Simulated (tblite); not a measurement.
## Run report: C$_{2}$H$_{11}$Ge$_{2}$N, molecular dynamics (part 1 of 2)

System: C$_{2}$H$_{11}$Ge$_{2}$N, SMILES C[NH][GeH2][CH2][GeH3].
Method: GFN1-xTB, R-SCC (tblite 0.8.0).

The geometry comes from this level: GFN2-xTB.

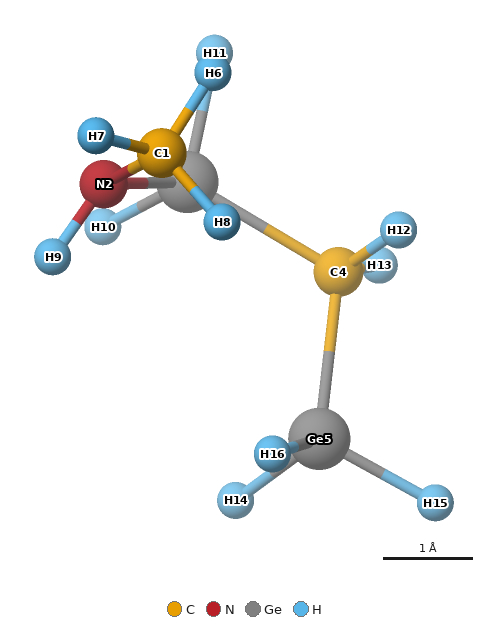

Figure 1. The structure as given in the input (ball-and-stick view, seen at a tilt; atoms are numbered from 1 in the order of the input). Sticks mark near contacts.

**Input file (job.py)**
```python
"""GFN1-xTB molecular dynamics with ASE"""
import json
import numpy as np
from ase.io import read
from tblite.ase import TBLite
from ase.units import kJ, mol as mol_
from ase.units import Debye
from ase import units
from ase.md.velocitydistribution import MaxwellBoltzmannDistribution, Stationary, ZeroRotation
from ase.md.verlet import VelocityVerlet

atoms = read("geom.xyz")
start = atoms.get_positions()

atoms.calc = TBLite(method="GFN1-xTB", verbosity=0)
MaxwellBoltzmannDistribution(atoms, temperature_K=300, rng=np.random.default_rng(789))
Stationary(atoms)
ZeroRotation(atoms)
dyn = VelocityVerlet(atoms, timestep=0.25 * units.fs, trajectory="md.traj", logfile="-", loginterval=12)
dyn.run(240)
print(f"E: {atoms.get_potential_energy() / (kJ / mol_):.6f} kJ/mol")
print(f"Dipole: {np.linalg.norm(atoms.get_dipole_moment()) / Debye:.4f} D")
for a, q in zip(atoms, atoms.get_charges()):
    print(f"{a.symbol}{a.index + 1} {q:+.4f}")
print("Final positions (angstrom):")
for a in atoms:
    print(f"{a.symbol:<2} {a.x:12.6f} {a.y:12.6f} {a.z:12.6f}")
json.dump(dict(energy=atoms.get_potential_energy(), forces=atoms.get_forces().tolist(), dipole=atoms.get_dipole_moment().tolist(), charges=atoms.get_charges().tolist(),
               symbols=atoms.get_chemical_symbols(), start=start.tolist(), final=atoms.positions.tolist()), open("results.json", "w"))
```

**File geom.xyz**
```
16

C     -1.063650    -1.836630    -0.873600
N      0.240740    -1.743570    -0.241680
Ge     1.290890    -0.296740    -0.561670
C      0.423190     1.471830    -0.284740
Ge    -0.299900     1.717330     1.519500
H     -0.953500    -1.583270    -1.928690
H     -1.441460    -2.857450    -0.800340
H     -1.808840    -1.159310    -0.433960
H      0.177010    -2.011740     0.732530
H      2.490820    -0.492200     0.319370
H      1.693920    -0.415770    -2.012230
H     -0.378890     1.586450    -1.015200
H      1.153730     2.253370    -0.489240
H      0.751660     1.543040     2.566940
H     -0.885090     3.088110     1.682410
H     -1.390640     0.736550     1.820590
```

Run on 1 thread of Arm Neoverse V2, 24 GiB of memory available, shared host.

Run as:
```bash
python job.py
```

**What the program printed**
```
Time[ps]      Etot[eV]     Epot[eV]     Ekin[eV]    T[K]
0.0000        -452.5569    -453.2419       0.6850   331.2
0.0030        -452.5564    -453.0387       0.4823   233.2
0.0060        -452.5566    -452.9487       0.3921   189.6
0.0090        -452.5564    -452.8922       0.3358   162.3
0.0120        -452.5567    -452.9679       0.4112   198.8
0.0150        -452.5566    -452.9563       0.3997   193.3
0.0180        -452.5566    -452.9239       0.3673   177.6
0.0210        -452.5565    -452.9008       0.3443   166.5
0.0240        -452.5567    -452.9908       0.4342   209.9
0.0270        -452.5566    -452.9496       0.3931   190.1
0.0300        -452.5566    -452.9513       0.3948   190.9
0.0330        -452.5566    -452.9861       0.4294   207.6
0.0360        -452.5565    -452.9194       0.3628   175.4
0.0390        -452.5566    -452.8774       0.3208   155.1
0.0420        -452.5565    -452.7956       0.2391   115.6
0.0450        -452.5566    -452.8616       0.3050   147.5
0.0480        -452.5566    -452.9354       0.3788   183.1
0.0510        -452.5566    -452.9495       0.3929   190.0
0.0540        -452.5566    -452.9190       0.3624   175.2
0.0570        -452.5567    -452.9213       0.3647   176.3
0.0600        -452.5565    -452.8868       0.3302   159.7
E: -43696.931708 kJ/mol
Dipole: 2.0459 D
C1 +0.0947
N2 -0.4653
Ge3 +0.2666
C4 -0.1879
Ge5 +0.1083
H6 +0.0233
H7 +0.0216
H8 +0.0101
H9 +0.2026
H10 -0.0526
H11 -0.0324
H12 +0.0651
H13 +0.0672
H14 -0.0455
H15 -0.0361
H16 -0.0394
Final positions (angstrom):
C     -1.050313    -1.887392    -0.848338
N      0.135831    -1.626342    -0.097041
Ge     1.274326    -0.244219    -0.565666
C      0.484892     1.572295    -0.287754
Ge    -0.282972     1.637707     1.484173
H     -0.828990    -2.596655    -1.661517
H     -1.792723    -2.321568    -0.143557
H     -1.543622    -0.948492    -1.301231
H      0.021134    -1.668095     0.903634
H      2.305293    -0.314993     0.531626
H      1.977682    -0.628180    -1.859372
H     -0.123380     1.891082    -1.131695
H      1.336100     2.189852    -0.403466
H      0.774033     1.189190     2.452760
H     -0.824609     2.936291     1.915083
H     -1.354793     0.690926     1.698323
```

**Trajectory as extended XYZ (Å, eV, eV/Å), 13 of the 21 frames kept, from step=0 to step=240**
```
16
Properties=species:S:1:pos:R:3:forces:R:3 step=0 time_fs=0.0 energy=-453.24189 temperature=331.2
C    -1.0636   -1.8366   -0.8736   -0.0989   0.0013  -0.1178
N     0.2407   -1.7436   -0.2417   -0.0886  -0.6068   0.3188
Ge    1.2909   -0.2967   -0.5617    0.4450   0.4251  -0.3330
C     0.4232    1.4718   -0.2847   -0.0014  -0.3006   0.3473
Ge   -0.2999    1.7173    1.5195   -0.0949   0.0655  -0.1194
H    -0.9535   -1.5833   -1.9287   -0.0881   0.0272  -0.1666
H    -1.4415   -2.8575   -0.8003   -0.0003  -0.0272   0.0368
H    -1.8088   -1.1593   -0.4340   -0.0407   0.0953   0.0542
H     0.1770   -2.0117    0.7325   -0.0283   0.0218   0.0387
H     2.4908   -0.4922    0.3194   -0.0833   0.0389  -0.1291
H     1.6939   -0.4158   -2.0122    0.0257   0.0412   0.2776
H    -0.3789    1.5864   -1.0152   -0.1400   0.0710  -0.1881
H     1.1537    2.2534   -0.4892    0.0989   0.2196  -0.0849
H     0.7517    1.5430    2.5669   -0.0352  -0.0045   0.0079
H    -0.8851    3.0881    1.6824    0.0686  -0.1311   0.0308
H    -1.3906    0.7366    1.8206    0.0613   0.0633   0.0267
16
Properties=species:S:1:pos:R:3:forces:R:3 step=24 time_fs=6.0 energy=-452.94870 temperature=189.6
C    -1.0779   -1.8675   -0.8895   -0.8219   0.7415  -0.0173
N     0.2284   -1.7441   -0.2096   -0.2205  -0.4922  -0.6793
Ge    1.2892   -0.2763   -0.5574    0.1554  -0.7045   0.0001
C     0.4460    1.4245   -0.2640   -0.2957   2.1688  -0.4488
Ge   -0.2944    1.7122    1.5104   -0.5592  -0.6144   0.1729
H    -1.0737   -1.7591   -2.0002    0.7607   0.0995   0.5921
H    -1.6043   -2.8172   -0.7445    0.4706  -0.0492   0.4690
H    -1.7829   -1.0618   -0.5535    0.2424  -0.3428  -0.0180
H     0.2473   -2.0418    0.7577   -0.4863  -0.0430  -0.1222
H     2.4950   -0.4949    0.2843    0.0619   0.0472   0.0447
H     1.6310   -0.4546   -1.9719    0.2427   0.0631  -0.4823
H    -0.3515    1.6682   -1.0037    0.1031  -0.4942   0.1726
H     1.1190    2.3022   -0.4649    0.0234  -0.6675   0.1408
H     0.7488    1.5222    2.5637   -0.0653  -0.0825   0.0498
H    -0.8846    3.0757    1.7631    0.0184  -0.3535  -0.1405
H    -1.3428    0.5844    1.6539    0.3703   0.7236   0.2665
16
Properties=species:S:1:pos:R:3:forces:R:3 step=36 time_fs=9.0 energy=-452.89218 temperature=162.3
C    -1.0952   -1.8774   -0.8936    1.0447   0.3215  -0.5546
N     0.2202   -1.7492   -0.1988   -0.1919  -0.3101  -0.8953
Ge    1.2887   -0.2670   -0.5553    0.1714  -1.2968  -0.5159
C     0.4524    1.4160   -0.2557    0.1284   2.7467  -0.4524
Ge   -0.2926    1.7088    1.5061    0.1977  -0.7610   0.1509
H    -1.0506   -1.8288   -2.0125    0.6189  -0.0578   0.7365
H    -1.6232   -2.7755   -0.6638   -0.0086  -0.8570   0.4406
H    -1.7254   -1.0670   -0.6251   -0.9185   1.0744   0.4364
H     0.2283   -2.0622    0.7613   -0.4264  -0.0195  -0.0340
H     2.4992   -0.4900    0.2668    0.1624   0.0229   0.1145
H     1.6275   -0.4662   -2.0000    0.0981   0.1424   0.0514
H    -0.3380    1.6577   -0.9894   -0.0434  -0.3787  -0.0084
H     1.1447    2.3043   -0.4491   -0.2653  -0.9704   0.1241
H     0.7387    1.5029    2.5675   -0.0143  -0.0854   0.0518
H    -0.8784    3.0212    1.7887   -0.2678   0.3212  -0.0712
H    -1.2714    0.5932    1.5980   -0.2854   0.1077   0.4256
16
Properties=species:S:1:pos:R:3:forces:R:3 step=60 time_fs=15.0 energy=-452.95628 temperature=193.3
C    -1.1150   -1.8890   -0.8973    0.2798   0.7921   1.6050
N     0.1991   -1.7644   -0.1928   -0.3279  -0.0481  -0.3696
Ge    1.2885   -0.2533   -0.5529    0.2338  -1.6870  -0.2268
C     0.4634    1.4457   -0.2457   -0.7054   0.3589  -0.2327
Ge   -0.2877    1.6997    1.4983    0.0080  -0.2528   0.6337
H    -0.8845   -1.9891   -1.9507   -0.3771  -0.1012  -0.2668
H    -1.6205   -2.7824   -0.4532    0.2534   0.7241  -0.6636
H    -1.7502   -0.9463   -0.7103    0.5149  -1.1652  -0.3546
H     0.1017   -2.0946    0.7620    0.0903   0.3077  -0.0541
H     2.5363   -0.4749    0.2524   -0.1322   0.0111  -0.0622
H     1.6372   -0.4507   -2.0144   -0.0290   0.1373   0.3445
H    -0.3406    1.5670   -0.9867    0.1043   0.1908  -0.0761
H     1.2075    2.1889   -0.4221    0.5616   0.8238  -0.4229
H     0.7156    1.4474    2.5849   -0.0238   0.0377  -0.0399
H    -0.9345    3.0019    1.8230   -0.0036  -0.0482  -0.1483
H    -1.2499    0.5847    1.5977   -0.4472  -0.0810   0.3343
16
Properties=species:S:1:pos:R:3:forces:R:3 step=84 time_fs=21.0 energy=-452.90080 temperature=166.5
C    -1.1144   -1.8846   -0.8744    1.6610  -1.0314  -0.8262
N     0.1731   -1.7792   -0.1964    0.6445   0.6560   0.3238
Ge    1.2890   -0.2474   -0.5513   -0.3898  -1.2939   0.7267
C     0.4668    1.4974   -0.2457    0.8677   0.3150  -0.7433
Ge   -0.2831    1.6891    1.4933   -1.1075  -0.4634   0.9588
H    -0.8398   -2.1657   -1.9056   -0.6945   0.1232   0.0231
H    -1.6018   -2.6971   -0.3774   -0.6513  -0.5354   0.0083
H    -1.7200   -1.0172   -0.8649   -0.7060   1.1787   0.0508
H    -0.0015   -2.0356    0.7674    0.3844   0.3375   0.2321
H     2.5434   -0.4577    0.2294   -0.0309  -0.0527   0.0862
H     1.6481   -0.3940   -1.9591    0.1253  -0.0369  -0.5754
H    -0.3157    1.5369   -1.0114    0.0520   0.4852  -0.0993
H     1.3127    2.2019   -0.4880   -0.9816  -0.1784   0.1091
H     0.6881    1.4026    2.5927    0.0656   0.1051  -0.0165
H    -0.9974    2.9837    1.8114    0.2530  -0.2699  -0.1357
H    -1.3537    0.5695    1.7006    0.5081   0.6612  -0.1225
16
Properties=species:S:1:pos:R:3:forces:R:3 step=96 time_fs=24.0 energy=-452.99084 temperature=209.9
C    -1.0987   -1.8870   -0.8692   -1.1109  -0.7445   0.1931
N     0.1642   -1.7817   -0.1961    0.9810   0.7623   0.6108
Ge    1.2888   -0.2469   -0.5494   -0.4958  -0.9769   0.0965
C     0.4752    1.5276   -0.2537   -0.2277  -1.0833  -0.2433
Ge   -0.2826    1.6830    1.4925   -0.5885  -0.4705   0.6525
H    -0.9109   -2.2402   -1.8653   -0.0550  -0.0577  -0.8387
H    -1.6625   -2.7048   -0.3531    0.1584   0.6845  -0.3528
H    -1.7489   -0.9836   -0.9452    0.3767  -0.1710   0.2961
H    -0.0079   -1.9616    0.7917    0.3056   0.2855  -0.0399
H     2.5375   -0.4540    0.2237    0.0933  -0.0952   0.1765
H     1.6656   -0.3666   -1.9834    0.0040  -0.0427  -0.0938
H    -0.2837    1.5796   -1.0273   -0.3613   0.3312  -0.2358
H     1.2592    2.1960   -0.5186    0.5403   0.9562  -0.0743
H     0.6796    1.3928    2.5928    0.1559   0.1187   0.0175
H    -0.9986    2.9374    1.7860    0.0245   0.3817   0.0352
H    -1.3554    0.6386    1.7462    0.1995   0.1216  -0.1995
16
Properties=species:S:1:pos:R:3:forces:R:3 step=120 time_fs=30.0 energy=-452.95133 temperature=190.9
C    -1.0950   -1.9047   -0.8653   -0.8748  -0.1164  -1.5258
N     0.1655   -1.7726   -0.1855    1.1131   0.6842   0.0911
Ge    1.2869   -0.2490   -0.5462   -0.1223  -0.3797  -0.7571
C     0.4878    1.5689   -0.2792    0.3610   0.3889  -1.0228
Ge   -0.2826    1.6700    1.4929    0.1000   0.7183   0.2645
H    -1.0389   -2.3616   -1.8911    0.5969   0.4464   0.6653
H    -1.7463   -2.5818   -0.3505   -0.2680  -0.4768   0.7330
H    -1.6836   -0.9864   -1.0198    0.1869   0.3055   0.2030
H     0.0335   -1.7592    0.8224   -0.2410  -0.1370  -0.0407
H     2.5382   -0.4678    0.2507   -0.1714  -0.0041   0.0197
H     1.6929   -0.3240   -2.0145   -0.0834  -0.0884   0.4458
H    -0.2811    1.7255   -1.0731    0.1139  -0.1905   0.4379
H     1.2483    2.3675   -0.5659   -0.6040  -0.7676   0.6842
H     0.7005    1.4061    2.5916    0.0520   0.1340  -0.1066
H    -0.9942    2.9596    1.7487    0.2586   0.1567   0.0407
H    -1.3666    0.7394    1.7947   -0.4174  -0.6734  -0.1321
```

Cost: the tblite run behind this (16 atoms in its input) took 1.9 s on one thread of Arm Neoverse V2. The machine was shared with other jobs.
